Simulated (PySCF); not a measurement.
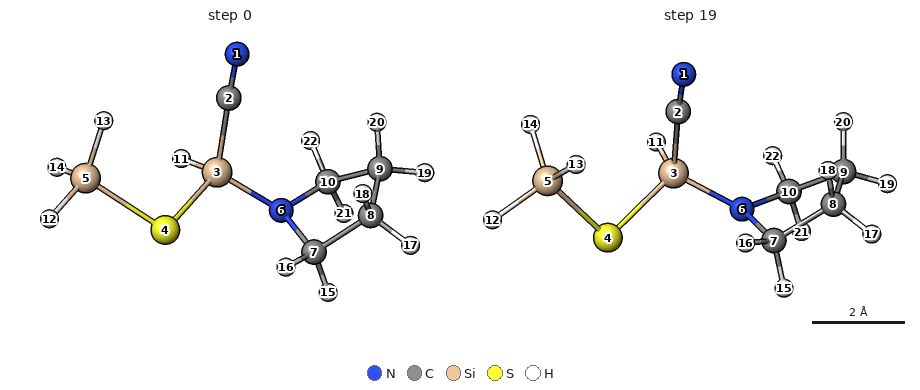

The structure of C5H12N2SSi2 before (left) and after (right) a relaxation, at one scale.

A ball-and-stick model, seen at a tilt.

The start comes from GFN2-xTB. Its atoms were then displaced at random by about 0.01 Å.

The calculation used PBE0-D3(BJ)/def2-SVP geometry optimisation, gas phase (PySCF 2.14.0, density-fitted response routines). 

> Summarise the run.

Over 19 geometry steps the energy falls by 0.307 eV. H13 moves most after the best rigid fit: 1.21 Å. By element the largest moves are H 1.21 Å, S 0.93 Å, N 0.70 Å, C 0.44 Å, Si 0.20 Å. Among the contacts that change: S4–Si5 2.109 → 2.165 Å, Si3–S4 2.173 → 2.132 Å, Si5–H12 1.455 → 1.490 Å, Si5–H13 1.456 → 1.488 Å. Bond angles that change, for instance: H12–Si5–H13 115.4° → 110.3°, C2–Si3–N6 115.9° → 111.5°, Si3–N6–C10 121.2° → 125.2°. Among other motions, torsion angles change about Si3–N6 by about 30°, Si3–S4 by about 30°.

Time and hardware: the PBE0-D3(BJ)/def2-SVP geometry optimisation behind this (22 atoms in its input) needed 14 min on one thread of Intel Xeon at 2.7 GHz, with a peak memory of 0.96 GiB. The host was shared with other jobs, which can slow a run.
